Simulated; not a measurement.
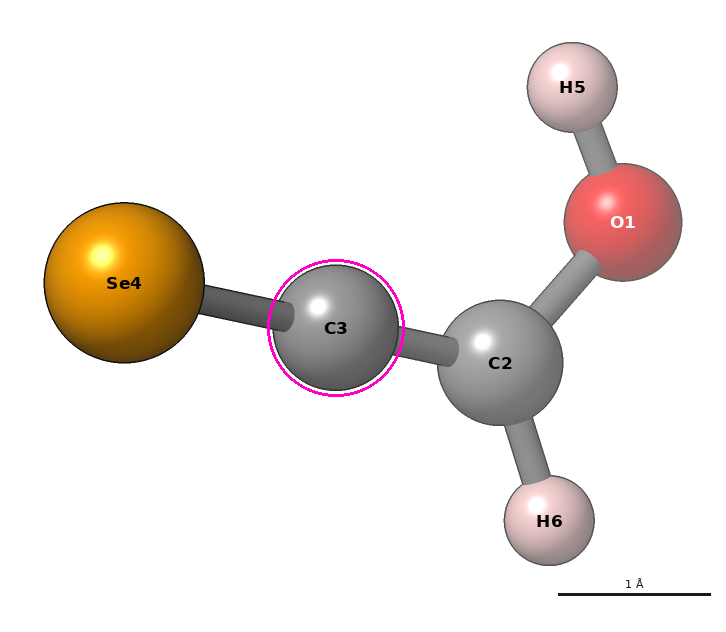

Orthographic view. Distant atoms are faded towards the background colour. The geometry was computed by an optimisation with PBE-D4/def2-SVP. No frequency run is at hand to confirm it as a minimum.

Which atoms are bonded to the circled atom?

Answer. The circled atom is C3; it is bonded to C2, Se4.

Which atom is nearest the viewer?

Answer. Se4, 1.5 Å in front of the mean position.

What is the shortest path along bonds from the circled atom to H5?

Answer. C3–C2–O1–H5, 3 bonds; through space the two are 2.49 Å apart.

The run behind this (6 atoms in its input) took 7 s of wall time on 2 threads of AMD EPYC 9R45. The host was shared, so the time is rough. The program was a development build.
